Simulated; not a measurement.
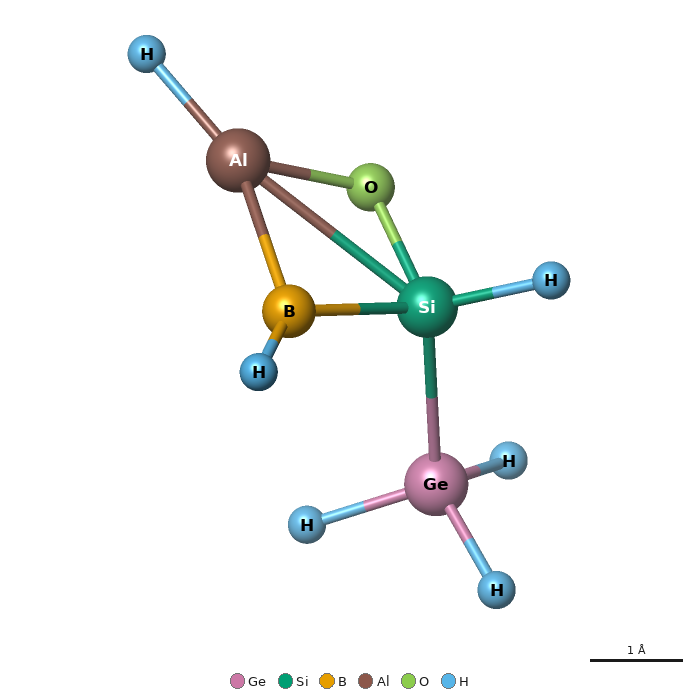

The picture shows the input geometry.

Input:

```yaml
crystal:
  periodic: [false, false, false]
  atoms:
    - {symbol: Ge, position_ang: [-1.175569, 0.802749, -1.489829]}
    - {symbol: Si, position_ang: [0.754316, 0.264058, -0.187038]}
    - {symbol: B, position_ang: [0.778166, -1.651537, 0.443874]}
    - {symbol: Al, position_ang: [0.617179, -0.568374, 2.301068]}
    - {symbol: O, position_ang: [0.639662, 0.892398, 1.363687]}
    - {symbol: H, position_ang: [-1.435675, 2.319152, -1.525408]}
    - {symbol: H, position_ang: [-2.427657, 0.125260, -0.900047]}
    - {symbol: H, position_ang: [-1.000427, 0.298219, -2.933190]}
    - {symbol: H, position_ang: [1.975631, 0.763154, -0.886375]}
    - {symbol: H, position_ang: [0.816786, -2.734299, -0.046902]}
    - {symbol: H, position_ang: [0.523189, -0.567879, 3.880759]}
basis:
  gaussian: {orbitals: "6-31G*"}
magnetization: {spin_polarized: true, initial_magnetization: 0}
hamiltonian: {xc: {name: BLYP}, dispersion: d3bj}
md: {timestep: 0.5 fs, n_steps: 50, ensemble: nvt_nose_hoover, temperature: 1000, initial_velocities: maxwell_boltzmann, seed: 953}
```

Command:

```sh
dft run in.yaml --threads 4 --pin off --events-out ev --progress --plain --max-ram 10444MiB
```

Output (its end):

```
mean field -73805.38197197 eV, -2712.2977603854 hartree, gradient 1.7e-5 eV, S^2 0.000000; 2 other end points of the search recorded, 0 dependent functions left out
the calculation of the forces begins
reference -73805.38241101 eV, -2712.2977765196 hartree; 39, 39 occupied and 76, 76 virtual orbitals, 1313 factors
md step    50: t =    25.00 fs  T =   676.0 K  F+E_penalty+E_count = -73805.97920246 eV  E_kin = 0.786425 eV  conserved = -73805.20880320 eV  (46 SCF iters, 3 dispersion substeps)
Total energy: -73805.97964150 eV, -2712.3197243352 hartree
Atom 0 at    -1.194930     0.811853    -1.529096 Å, force    -0.701992     0.216458    -0.914105 eV/Å
Atom 1 at     0.665235     0.270470    -0.186165 Å, force     1.678409    -0.833860    -0.048862 eV/Å
Atom 2 at     0.843200    -1.722090     0.415692 Å, force    -0.181516     1.632934     0.812898 eV/Å
Atom 3 at     0.617821    -0.581174     2.400766 Å, force     0.356148    -0.464218    -0.529274 eV/Å
Atom 4 at     0.812012     0.912664     1.434878 Å, force    -0.322188    -0.439936    -0.709482 eV/Å
Atom 5 at    -1.577409     2.333590    -1.316017 Å, force     0.049965    -0.296361    -0.251230 eV/Å
Atom 6 at    -2.544601    -0.012499    -1.506944 Å, force     0.292666     0.107473     0.380051 eV/Å
Atom 7 at    -0.716486     0.490711    -3.030341 Å, force    -0.052007     0.373763     0.560536 eV/Å
Atom 8 at     1.903473     0.620952    -1.171052 Å, force    -0.982485     0.005614     1.068226 eV/Å
Atom 9 at     1.259667    -2.702375    -0.097443 Å, force    -0.074333    -0.395017    -0.090413 eV/Å
Atom 10 at     0.554042    -0.583833     4.019288 Å, force    -0.062666     0.093150    -0.278346 eV/Å
Dipole moment:    -0.066646    -0.309246     0.073022 e Å
```

The run converged.

Run time: the run behind this (11 atoms in its input) needed 2.6 min on 4 threads of AMD EPYC 7R43. The host was shared, and the program was a development build.
